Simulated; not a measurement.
# States layer by layer in BiAlO₃ (001), BiO below and AlO₂ above, 5 units

The density of states of BiAlO₃ (001), BiO below and AlO₂ above, 5 units, projected onto the atoms of each layer (LDA, 10 × 10 k-points in the plane). Symbols along the top name the layers, the dashed line is the valence edge. The brightest or darkest 1 % of values share one colour.

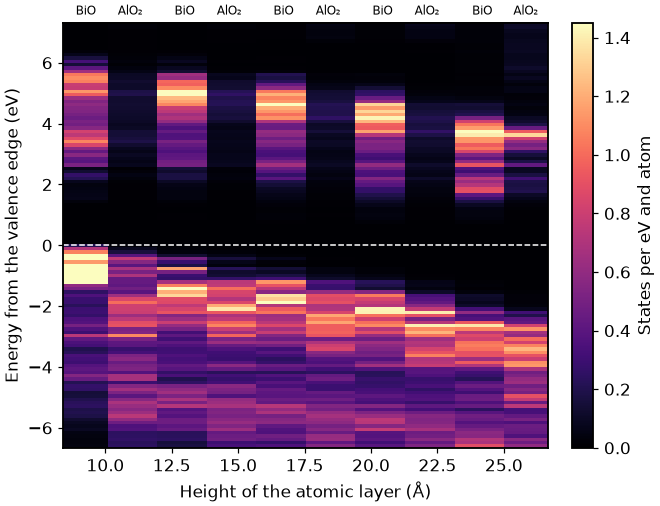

On this mesh of k-points the gap is 0.60 eV, and no layer has states in it. In the top 1 eV of the valence band the BiO layer at 9.3 Å has the most states per atom (1.38 per eV), in the lowest 1 eV of the conduction band the BiO layer at 24.2 Å (0.07). Spin–orbit coupling is left out.

Unless a measurement is named, the values are calculated.

The run (relaxation of atoms and DOS, LDA, AlBiO3, 25 atoms, k-mesh 10×10×1, cutoff 420 eV) took 14 min on 4 threads of Arm Neoverse V1, shared host.
